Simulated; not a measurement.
# Ti3Al2: one candidate of a structure search, part 4 of 4

Where does this trial cell of Ti3Al2 go when cell and atoms are let free?

DFT PBE, scalar-relativistic, plane waves, PAW. Earlier steps stand in the parts before.

## 6. Full relaxation

The end of the coarse run is made exact in the group found at a tolerance of 0.06 Å and reduced to its primitive cell.

input.yaml

```yaml
crystal:
  lattice:
    - [4.1665633758, 0.0, 0.0]
    - [-2.0832816879, 3.6083497299, 0.0]
    - [0.0, 0.0, 7.5769297671]
  atoms:
    - { symbol: Ti, position: [0.0, 0.0, 0.1922572693] }
    - { symbol: Ti, position: [0.0, 0.0, 0.8077427307] }
    - { symbol: Ti, position: [0.0, 0.0, 0.5], spin: 0.33 }
    - { symbol: Al, position: [0.3333333333, 0.6666666667, 0.0] }
    - { symbol: Al, position: [0.6666666667, 0.3333333333, 0.0] }
basis:
  ecutwfc: 420
kpoints:
  mp_grid: { grid: [12, 12, 6] }
hamiltonian:
  xc: pbe
scf:
  occupations: { method: gaussian, width: 0.1 }
output:
  forces: true
  stress: true
  eigenvalues: true
  populations: true
  write_density: true
  write_potential: true
  elf: true
  volumetric_format: npy
magnetization:
  spin_polarized: true
relax:
  adjacent_minimum: "off"
  f_tol: 0.01
  max_steps: 80
  cell: { stress_tol: 0.05 }
```

Started as:

```console
$ dft run input.yaml --threads 1 --pin off --max-ram 2560MiB --backend cpu --events-out ev --progress --plain --runs-dir out
```

What it wrote:

```text
Warning: RAYON_NUM_THREADS=1 ignored (pool sized by the plan → 1); use --threads N
Engine: dft, x86_64-unknown-linux-gnu
Pseudopotentials: kind: paw
Pseudopotential: Ti, paw, valence charge 12, recommended cutoff 420 eV (normal), Ti.paw
Pseudopotential: Al, paw, valence charge 3, recommended cutoff 420 eV (normal), Al.paw
Functional definition: PBE
  parameter kappa = 0.804
  parameter beta = 0.06672455060314922
  exchange = pbe_x(kappa = kappa, mu = beta*pi^2/3)
  correlation = pbe_c(beta = beta)
Crystal: 5 atoms, lattice volume = 113.915 Å³
Basis set: ecut = 420 eV, 2215 PW (Γ), exchange–correlation on 60×60×108 points (8 copies of the dense FFT grid, shifted against one another)
Bands: 27, of which v1, the nominal top of the filled ones, is band 21 counted from 1 (20 counted from 0)
Symmetry: 24 space group operations
Space group: P6/mmm (ITA 191), of the structure as read, at distance tolerance 4.8e-5 Å
Magnetic group: BNS 191.233 (UNI 1463), of the structure as read, at distance tolerance 4.8e-5 Å
k-points: 76 of 864
Non-local potential: Ti, projectors of the file, l = 0: 3, l = 1: 2, l = 2: 3, l = 3: 1
Non-local potential: Al, projectors of the file, l = 0: 2, l = 1: 2, l = 2: 1
PAW form: soft (Blöchl's): semilocal exchange-correlation on the pseudo side does not see the compensation charge
PAW one-centre angular grid: Ti, 590 points (default); XC on 64 Gauss nodes
PAW one-centre angular grid: Al, 110 points (default); XC on 64 Gauss nodes
Initial density: superposition of atomic densities (chi_scale 0.1, normalization cell)
Starting moments: Σ|m| = 0.33 μB on 1 of 5 sites
Initial wavefunctions: pseudopotential atomic-orbital guess
Functional: x = pbe(κ = 0.804, μ = 0.2195149727645171), c = pbe(β = 0.06672455060314922)
SCF iter   1: F=—  HF=-8571.472496 eV  |F-HF|=—  |Δ(HF+E_count)|=         —  Δρ=2.96e-2 (↑2.96e-2 ↓2.55e-2)  dr2=1.61e1  dr2_m=1.08e-2  M=0.358 μB ∫|m|=0.369 μB  β_m=0.30  ethr=3.10e-3  ⟨swp⟩=6.2  Hψ=17974  notcnv=0
Mixer restart at iter 1: flushing history
preconditioner: auto → Kerker (q_TF=auto, 2.310 Å⁻¹)  [metal: Δε(μ)=0.004 eV  Ē_g=3.604 eV  σ=0.100 eV  W_gap=0.02  n_scr=22 (ndim 8)  ℏωp=14.8 eV  f_vac=0.000  D(μ)=6.72/eV (n_scr^D=66)]
spin=Collinear: Kerker preconditioning applied to the charge; magnetization (m = ρ↑ − ρ↓) channel mixes plain (no charge-response kernel on spin).
SCF iter   2: F=—  HF=-8570.205999 eV  |F-HF|=—  |Δ(HF+E_count)|=    1.27e0  Δρ=1.91e-2 (↑1.91e-2 ↓1.80e-2)  dr2=7.32e0  dr2_m=3.00e-3  M=0.355 μB ∫|m|=0.372 μB  β_m=0.50  ethr=3.10e-3  ⟨swp⟩=2.6  Hψ=6938  notcnv=0  defer=103
SCF iter   3: F=—  HF=-8569.862096 eV  |F-HF|=—  |Δ(HF+E_count)|=   3.44e-1  Δρ=1.04e-2 (↑1.01e-2 ↓1.04e-2)  dr2=1.41e0  dr2_m=6.99e-4  M=0.325 μB ∫|m|=0.347 μB  β_m=0.51  ethr=3.10e-3  ⟨swp⟩=3.8  Hψ=8478  notcnv=0  defer=103
SCF iter   4: F=—  HF=-8569.759186 eV  |F-HF|=—  |Δ(HF+E_count)|=   1.03e-1  Δρ=5.30e-3 (↑4.67e-3 ↓5.30e-3)  dr2=2.09e-1  dr2_m=7.82e-4  M=0.289 μB ∫|m|=0.327 μB  β_m=0.59  ethr=3.10e-3  ⟨swp⟩=2.2  Hψ=6644  notcnv=0  defer=100
SCF iter   5: F=—  HF=-8569.747274 eV  |F-HF|=—  |Δ(HF+E_count)|=         —  Δρ=3.51e-3 (↑3.51e-3 ↓2.84e-3)  dr2=4.31e-2  dr2_m=3.82e-3  M=0.181 μB ∫|m|=0.223 μB  β_m=0.59  ethr=4.98e-4  ⟨swp⟩=2.7  Hψ=5936  notcnv=0  defer=101
Mixer restart at iter 5: flushing history
SCF iter   6: F=—  HF=-8569.757177 eV  |F-HF|=—  |Δ(HF+E_count)|=   9.90e-3  Δρ=2.09e-3 (↑1.82e-3 ↓2.09e-3)  dr2=1.56e-2  dr2_m=1.71e-3  M=0.151 μB ∫|m|=0.194 μB  β_m=0.67  ethr=1.03e-4  ⟨swp⟩=2.1  Hψ=6315  notcnv=0  defer=101
SCF iter   7: F=—  HF=-8569.753921 eV  |F-HF|=—  |Δ(HF+E_count)|=   3.26e-3  Δρ=2.13e-3 (↑2.13e-3 ↓1.40e-3)  dr2=2.08e-2  dr2_m=1.24e-3  M=0.115 μB ∫|m|=0.158 μB  β_m=0.69  ethr=3.71e-5  ⟨swp⟩=2.4  Hψ=6789  notcnv=0  defer=100
SCF iter   8: F=—  HF=-8569.756621 eV  |F-HF|=—  |Δ(HF+E_count)|=   2.70e-3  Δρ=6.97e-4 (↑5.62e-4 ↓6.97e-4)  dr2=1.66e-3  dr2_m=3.33e-4  M=0.067 μB ∫|m|=0.108 μB  β_m=0.85  ethr=3.71e-5  ⟨swp⟩=2.0  Hψ=5617  notcnv=0  defer=98
SCF iter   9: F=—  HF=-8569.756823 eV  |F-HF|=—  |Δ(HF+E_count)|=   2.02e-4  Δρ=4.18e-4 (↑2.70e-4 ↓4.18e-4)  dr2=4.26e-4  dr2_m=8.81e-5  M=0.028 μB ∫|m|=0.059 μB  β_m=0.92  ethr=3.94e-6  ⟨swp⟩=2.0  Hψ=6929  notcnv=0  defer=99
SCF iter  10: F=—  HF=-8569.756826 eV  |F-HF|=—  |Δ(HF+E_count)|=   2.79e-6  Δρ=3.17e-4 (↑1.07e-4 ↓3.17e-4)  dr2=1.54e-4  dr2_m=4.02e-5  M=0.018 μB ∫|m|=0.041 μB  β_m=0.96  ethr=1.01e-6  ⟨swp⟩=2.8  Hψ=7334  notcnv=0  defer=99
SCF iter  11: F=—  HF=-8569.756871 eV  |F-HF|=—  |Δ(HF+E_count)|=   4.48e-5  Δρ=1.89e-4 (↑1.89e-4 ↓4.87e-5)  dr2=7.86e-5  dr2_m=9.42e-6  M=0.008 μB ∫|m|=0.020 μB  β_m=0.98  ethr=3.66e-7  ⟨swp⟩=2.1  Hψ=7004  notcnv=0  defer=99
SCF iter  12: F=—  HF=-8569.756845 eV  |F-HF|=—  |Δ(HF+E_count)|=   2.53e-5  Δρ=5.95e-5 (↑5.95e-5 ↓2.52e-5)  dr2=7.92e-6  dr2_m=9.98e-7  M=0.002 μB ∫|m|=0.007 μB  β_m=0.99  ethr=1.87e-7  ⟨swp⟩=2.1  Hψ=5279  notcnv=0  defer=99
SCF iter  13: F=—  HF=-8569.756846 eV  |F-HF|=—  |Δ(HF+E_count)|=   7.39e-7  Δρ=1.55e-5 (↑6.28e-6 ↓1.55e-5)  dr2=6.83e-7  dr2_m=6.47e-8  M=-0.000 μB ∫|m|=0.002 μB  β_m=0.93  ethr=1.89e-8  ⟨swp⟩=2.1  Hψ=6769  notcnv=0  defer=99
SCF iter  14: F=—  HF=-8569.756846 eV  |F-HF|=—  |Δ(HF+E_count)|=   9.85e-8  Δρ=5.97e-6 (↑2.69e-6 ↓5.97e-6)  dr2=1.43e-7  dr2_m=1.12e-8  M=-0.000 μB ∫|m|=0.001 μB  β_m=0.97  ethr=1.63e-9  ⟨swp⟩=2.4  Hψ=5991  notcnv=0  defer=99
SCF iter  15: F=—  HF=-8569.756846 eV  |F-HF|=—  |Δ(HF+E_count)|=   2.68e-8  Δρ=2.08e-6 (↑2.08e-6 ↓1.39e-6)  dr2=1.73e-8  dr2_m=1.22e-9  M=-0.000 μB ∫|m|=0.000 μB  β_m=0.95  ethr=3.39e-10  ⟨swp⟩=2.0  Hψ=5109  notcnv=0  defer=99
SCF iter  16: F=—  HF=-8569.756846 eV  |F-HF|=—  |Δ(HF+E_count)|=   5.18e-9  Δρ=1.20e-6 (↑5.78e-7 ↓1.20e-6)  dr2=3.87e-9  dr2_m=2.10e-10  M=-0.000 μB ∫|m|=0.000 μB  β_m=0.81  ethr=4.12e-11  ⟨swp⟩=2.7  Hψ=6646  notcnv=0  defer=99
SCF iter  17: F=—  HF=-8569.756846 eV  |F-HF|=—  |Δ(HF+E_count)|=  3.67e-10  Δρ=5.86e-7 (↑5.86e-7 ↓4.79e-7)  dr2=3.34e-9  dr2_m=6.81e-11  M=-0.000 μB ∫|m|=0.000 μB  β_m=0.90  ethr=9.22e-12  ⟨swp⟩=10.0  Hψ=22531  notcnv=0
iter 18 did not close the SCF: its close was put off until two iterations running show no level that it waits for move by more than its bar (scf_convergence_deferred on its scf_iter line)
SCF iter  18: F=-8569.756846 eV  HF=-8569.756846 eV  |F-HF|=4.75e-10  |Δ(HF+E_count)|=  4.37e-11  Δρ=2.62e-7 (↑2.62e-7 ↓1.65e-7)  dr2=5.15e-10  dr2_m=1.40e-11  M=-0.000 μB ∫|m|=0.000 μB  β_m=0.95  ethr=7.94e-12  ⟨swp⟩=5.9  Hψ=16442  notcnv=0
SCF iter  19: F=-8569.756846 eV  HF=-8569.756846 eV  |F-HF|=1.55e-10  |Δ(HF+E_count)|=  1.09e-11  Δρ=1.22e-7 (↑1.22e-7 ↓9.92e-8)  dr2=1.65e-10  dr2_m=1.56e-12  M=-0.000 μB ∫|m|=0.000 μB  ethr=1.23e-12  ⟨swp⟩=4.3  Hψ=15967  notcnv=0
the search or the solves at the SCF's close seem to have found levels that the self-consistency loop had missed (the run counts 2). By its estimate they hold under 1e-12 electrons; where the run keeps them, the occupations were computed again with them
WARN: the starting moments were not kept: the SCF closed with an absolute magnetisation of 6.0e-6 μB, where they sum to 0.33 μB in size (1 site). That is at most 0.1 of that sum. Measured as dr2_m measures the in/out step, that magnetisation stands 3.7e-12 eV from none, at or under the dr2_threshold of 1.0e-7 eV: it is no larger than a step whose dr2_m would equal this threshold. The system may hold no moment; this SCF shows only that its start led to no more than that. To try another start: raise the starting moments (crystal.atoms[].spin, magnetization.per_species, magnetization.initial_magnetization, or on a non-collinear deck that types none of these the spinor_matrix: blocks that start its atoms; where the total moment is fixed, keep their sum and leave initial_magnetization as it is; typed ones take the place of any that the run laid by itself, positive ones on a crystal's lanthanoids without a Hubbard term where scf.initial_density.shell_occupations: [] is typed) or, if the notice of its spin-set hold's release reads "site moments contracting" or "site moments show no strong build", lengthen the hold (scf.mixing.spin_hold: { on: { confirm: 4 } }). Each may lead to a state that holds a moment. A second SCF, from the converged charge density, with the starting moments and any scf.initial_density.shell_occupations laid on it anew, would have followed, and was not run: the deck does not ask for one (magnetization.retry_lost_moments is false, the default). To let it run, set magnetization.retry_lost_moments: true and run the deck again, where that key's refused combinations let it; where memory then withholds it, that run's warning says so.
SCF 1 converged in 19 iterations: F = -8569.756846 eV  dr2 = 1.65e-10
relax step   1: F+E_penalty+E_count = -8569.75684608 eV  Δ(F+E_penalty+E_count) = +0.000e0 eV  max|allowed force component| = 2.127e-2 eV/Å  Δτ_max = 0.0000 Å  P = +0.007 GPa  Ω = 113.915 Å³  (19 SCF iters, dr2 threshold 1.00e-7 eV, accepted)
[... from here on, the SCF cycles and remarks between the steps are left out ...]
relax step   2: F+E_penalty+E_count = -8569.75790380 eV  Δ(F+E_penalty+E_count) = -1.058e-3 eV  max|allowed force component| = 1.224e-2 eV/Å  Δτ_max = 0.0062 Å  P = -0.095 GPa  Ω = 113.967 Å³  energy of the carried Pulay correction = -9.168e-6 eV  (9 SCF iters, dr2 threshold 2.22e-7 eV, accepted)
relax step   3: F+E_penalty+E_count = -8569.76514630 eV  Δ(F+E_penalty+E_count) = -7.242e-3 eV  max|allowed force component| = 5.573e-2 eV/Å  Δτ_max = 0.0750 Å  P = +0.141 GPa  Ω = 112.191 Å³  energy of the carried Pulay correction = +3.038e-4 eV  (14 SCF iters, dr2 threshold 1.34e-7 eV, accepted)
relax step   4: F+E_penalty+E_count = -8569.76398229 eV  Δ(F+E_penalty+E_count) = +1.164e-3 eV  max|allowed force component| = 8.024e-2 eV/Å  Δτ_max = 0.0330 Å  P = +0.238 GPa  Ω = 111.436 Å³  energy of the carried Pulay correction = +4.384e-4 eV  (10 SCF iters, dr2 threshold 5.00e-7 eV, rejected (line search))
relax step   5: F+E_penalty+E_count = -8569.76690730 eV  Δ(F+E_penalty+E_count) = -1.761e-3 eV  max|allowed force component| = 1.457e-2 eV/Å  Δτ_max = 0.0031 Å  P = -0.064 GPa  Ω = 112.442 Å³  energy of the carried Pulay correction = +2.594e-4 eV  (16 SCF iters, accepted)
relax step   6: F+E_penalty+E_count = -8569.76702031 eV  Δ(F+E_penalty+E_count) = -1.130e-4 eV  max|allowed force component| = 1.628e-2 eV/Å  Δτ_max = 0.0005 Å  P = +0.165 GPa  Ω = 112.016 Å³  energy of the carried Pulay correction = +3.349e-4 eV  (12 SCF iters, dr2 threshold 3.52e-8 eV, accepted)
relax step   7: F+E_penalty+E_count = -8569.76714001 eV  Δ(F+E_penalty+E_count) = -1.197e-4 eV  max|allowed force component| = 3.958e-4 eV/Å  Δτ_max = 0.0023 Å  P = -0.001 GPa  Ω = 112.265 Å³  energy of the carried Pulay correction = +2.907e-4 eV  (12 SCF iters, dr2 threshold 7.06e-8 eV, accepted)
relax step   8: F+E_penalty+E_count = -8569.76746367 eV  Δ(F+E_penalty+E_count) = -3.237e-4 eV  max|allowed force component| = 2.004e-4 eV/Å  Δτ_max = 0.0000 Å  P = +0.012 GPa  Ω = 112.265 Å³  stress off target by 3.95e-2 GPa  SCF on the basis re-selected at this cell (its energy is not comparable with the rows above)  (11 SCF iters)
basis re-selected at this cell: Δ(F+E_penalty+E_count) = -3.237e-4 eV, ΔP = +0.014 GPa vs the last step (what re-selecting the basis moved, of the pressure what is left beyond the Pulay correction that the steps carried, after the strain that the cell walked since its last selection, with what the two solves' SCF thresholds leave and, on support functions, any second-order correction that the steps lacked; it is no measure of the basis error at this ecutwfc). This SCF's stress stands 3.95e-2 GPa from its target on what of the cell is left free (relax.cell.stress_tol is 5.00e-2 GPa) and its largest allowed force component is 2.00e-4 eV/Å (relax.f_tol is 1.00e-2 eV/Å): within both
SCF converged after 11 iterations
Magnetization: -0.0000 μB (21.0000 up, 21.0000 down)
Absolute magnetization: 0.0000 μB (∫|ρ↑−ρ↓|, with the PAW one-centre terms)
Spin contamination: 0.0000 ħ² per cell (⟨S²⟩ above its minimum at these occupations)
Per-site moments (μB) at R_I (Å): [(-6.750721276135441e-7, 0.967043901736653), (-6.75072127640927e-7, 0.9670439017366528), (-3.8514785270949295e-6, 0.9670439017366528), (1.2899288924089187e-8, 0.9638824009706003), (1.2899288980680523e-8, 0.9638824009706003)]
Free energy (F): -8569.767464 eV
Harris-Foulkes:  -8569.767464 eV  (|F-HF|=3.64e-12)
Internal energy: -8569.733508 eV  (E = F + TS)
E sigma→0 (E₀):  -8569.750486 eV
Entropy (-TS):   -0.033955 eV (-6.791 meV/atom)
Fermi energy:    7.292149 eV
--- Per-component energies (eV) ---
  E_band       = -665.094410
  E_kinetic    = 862.176006
  E_local      = -3740.577362  (includes V_loc(G=0)·N_el)
  E_nonlocal   = 55.146636
  E_hartree    = 1551.441153
  E_xc         = -367.820335
  E_vxc        = -418.108324  (∫ρ·V_xc dr)
  E_paw        = -4082.425570  (= ΣΔE_a)
  E_vpaw       = -526.614020  (= ΣTr[D̂ρ^β])
  E_aug_tail   = 0.000341  (compensation charges beyond the density's cutoff)
  E_ewald      = -2847.674377
  E_smearing   = -0.033955  (= −TS)
  E_closure    = 0.000000  (closes the sum)
  Σ components = -8569.767464   (vs F -8569.767464, Δ=0.00e0)
--- Forces (eV/Å), atoms counted from 1 ---
  atom   1  Ti     0.00000000     0.00000000     0.00020043
  atom   2  Ti     0.00000000     0.00000000    -0.00020043
  atom   3  Ti    -0.00000000     0.00000000     0.00000000
  atom   4  Al     0.00000000    -0.00000000     0.00000000
  atom   5  Al     0.00000000     0.00000000     0.00000000
  max |Σ_I F_I| component: 6.94e-18 eV/Å
--- Stress (GPa, compression-positive) ---
       -0.001089       0.000000       0.000000
        0.000000      -0.001089       0.000000
        0.000000       0.000000       0.039491
  P = ⅓ Tr σ = 0.0124 GPa (0.124 kbar)
--- Band table (eV; the first three rows and the last of 152) ---
  k-point 0 ↑: bands = ["-49.5358", "-49.3268", "-49.2393", "-26.1677", "-25.9360", "-25.9360", "-25.6704", "-25.6704", "-25.6430", "-25.6430", "-25.5459", "-24.7201", "-1.4402", "3.6565", "4.7398", "6.3117", "6.3641", "6.3641", "7.0699", "7.0699", "7.3284", "7.3284", "7.9629", "7.9629", "8.2985", "8.2985", "8.6355"]
[... 3 lines left out ...]
--- Relaxed structure (7 steps of the walk, 6 accepted, 1 SCFs on fresh bases) ---
  F+E_penalty+E_count = -8569.76746367 eV   max|allowed force component| = 2.004e-4 eV/Å   (the final SCF, on the basis selected at the relaxed cell)
  cell:  # Å, volume = 112.2650 Å³
    - [4.047256463036502, 6.897323727231369e-36, 0.0]
    - [-2.023628231518251, 3.5050269126203655, 0.0]
    - [0.0, 0.0, 7.9139297450089074]
  atoms:
    - { symbol: Ti, position: [-9.300004497900311e-36, 1.0674851877149396e-35, 0.20376931205720764] }
    - { symbol: Ti, position: [-9.300004497900311e-36, 1.0674851877149396e-35, 0.7962306879427923] }
    - { symbol: Ti, position: [-1.4184088208741155e-35, 2.401841672358613e-35, 0.5] }
    - { symbol: Al, position: [0.33333333333333337, 0.6666666666666669, 4.5789614772706454e-20] }
    - { symbol: Al, position: [0.6666666666666667, 0.3333333333333333, 4.5789614772706454e-20] }
--- Löwdin populations: 5 sites ---
  site symbol       q [e]    m [muB]
     0     Ti     11.4387    -0.0000
     1     Ti     11.4387    -0.0000
     2     Ti     11.7580    -0.0000
     3     Al      3.4815     0.0000
     4     Al      3.4815     0.0000
  spilling = 0.009566 (of n_electrons = 42.000000)
```

It took 4.8 min on 1 thread of Intel Xeon at 2.60GHz (Ice Lake), shared host; peak memory 0.73 GiB.

Relaxation path:

```csv
step,E - E(step 1) (eV/cell),largest force component (eV/Å),pressure (GPa),volume (Å³)
1,0.0000,0.0213,0.01,113.91
2,-0.0011,0.0122,-0.10,113.97
3,-0.0083,0.0557,0.14,112.19
4,-0.0071,0.0802,0.24,111.44
5,-0.0101,0.0146,-0.06,112.44
6,-0.0102,0.0163,0.16,112.02
7,-0.0103,0.0004,0.00,112.26
8,-0.0106,0.0002,0.01,112.26
```

Step 1 is the start. Step 8 repeats the geometry before it on a plane-wave basis chosen anew for that cell, so its energy need not be comparable with the rows above. Step 4 was tried and not accepted.

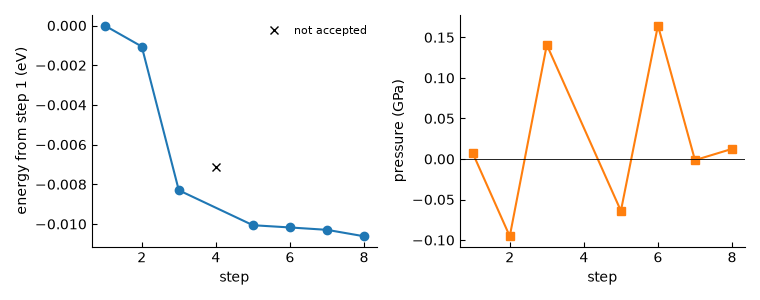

Energy and pressure along the relaxation.

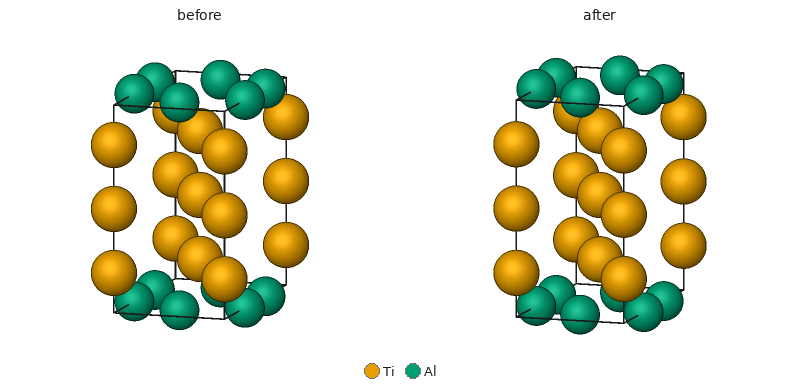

The structure before (left) and after (right) the relaxation, drawn at the same scale.

|  | before | after | change |
| --- | --- | --- | --- |
| a (Å) | 4.167 | 4.047 | -2.9 % |
| b (Å) | 4.167 | 4.047 | -2.9 % |
| c (Å) | 7.577 | 7.914 | +4.4 % |
| volume (Å³/atom) | 22.78 | 22.45 | -1.4 % |
| shortest distance (Å) | 2.332 | 2.337 | +0.2 % |
| space group (0.01 Å) | P6/mmm | P6/mmm | same |

The run keeps the 24 symmetry operations of the start, so it could not have lowered the symmetry.

By site:

```tsv
atom	Löwdin electrons
Ti1	11.44
Ti2	11.44
Ti3	11.76
Al4	3.48
Al5	3.48
```

The Löwdin counts miss 0.40 of the 42 electrons, which the atomic orbitals do not span, so they are no charges.

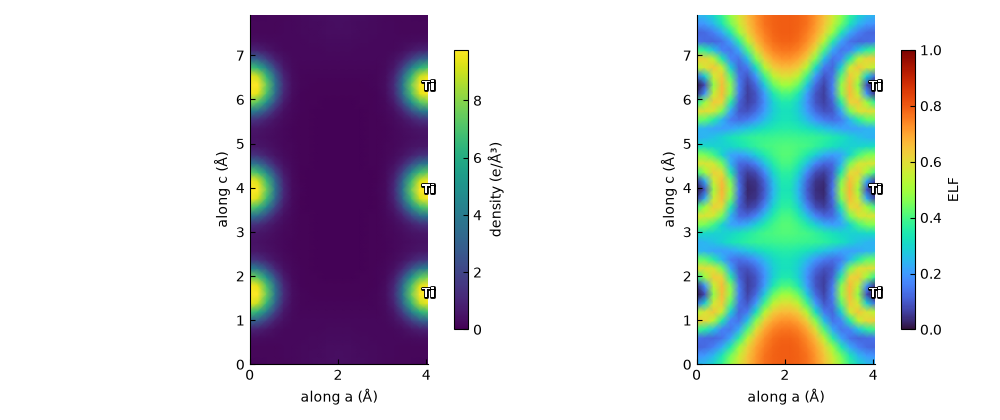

Density (left) and ELF (right) in a lattice plane of the grid's cell (edges 4.05 and 7.91 Å, at 0.000 of the third edge), which holds Ti. Only atoms in the plane are labelled. Both are smooth fields of the valence electrons: close to the nuclei they are not physical.

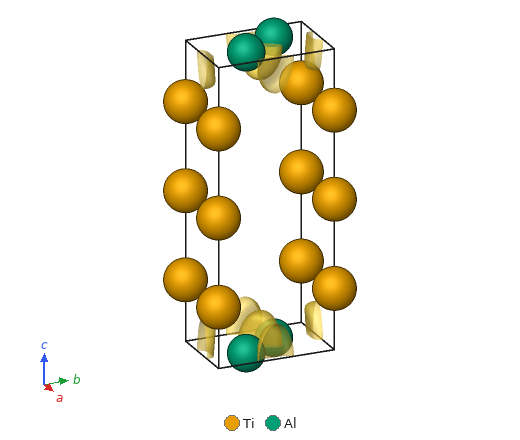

Surface of ELF = 0.74, drawn in one cell.

Maxima of ELF outside the ion cores: 0.80 on the Al–Al line, 1.2 Å from Al.

## 7. Summary of results

This closing draws on all 4 parts. Changes of volume or cell count from the first structure of part 1.

| quantity | value |
| --- | --- |
| symmetry at the end (tolerance 0.05 Å) | space group P6/mmm (No. 191) |
| conventional cell | a = 4.047 Å, b = 4.047 Å, c = 7.914 Å, α = 90.00°, β = 90.00°, γ = 120.00° |
| volume | 22.45 Å³/atom |
| energy over the elements | +0.85 eV/atom |
| gap on the mesh | none (metal) |

In words: The symmetry goes from space group Cmmm (No. 65) to space group P6/mmm (No. 191), and the volume per atom grows by 29.9 % from the first guess. The formation energy is positive, so the separate elements lie lower. No finished test with a distortion of lower symmetry is shown, so the end may be a saddle point. Where forces pass 15 eV/Å atoms stand far too close, the PAW spheres overlap strongly and those numbers are rough. Other magnetic orders were not searched.
